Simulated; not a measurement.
# Electron bands of H-GeGe-H chair monolayer

H-GeGe-H chair monolayer; a = 4.042 Å in the plane. These bands were calculated with the PBE functional (a plane-wave cutoff of 420 eV and 12 × 12 × 1 k-points). Zero is the top of the valence band.

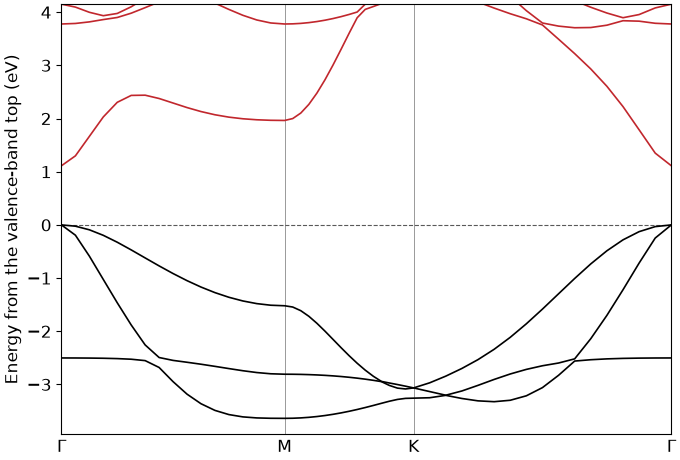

Both band edges lie at Γ on this path. The smallest gap on the path, 1.11 eV, is a vertical one to within 0.01 eV. The top valence bands (3 of them) reach down to −3.6 eV. Gaps from PBE tend to fall short of measured ones, often by a third or more. The run leaves out spin–orbit coupling, which splits some of these bands by up to a few tenths of an eV.

| point | highest filled (eV) | lowest empty (eV) | difference (eV) |
| --- | --- | --- | --- |
| Γ | 0.00 | 1.11 | 1.11 |
| M | −1.52 | 1.96 | 3.48 |
| K | −3.06 | 4.32 | 7.39 |

Some of these levels lie outside the frame of the plot.

Run time: 10 s on 2 threads of Arm Neoverse V1, shared host (SCF, bands and DOS, PBE-D3(BJ), GeH, 4 atoms, k-mesh 12×12×1, cutoff 420 eV).
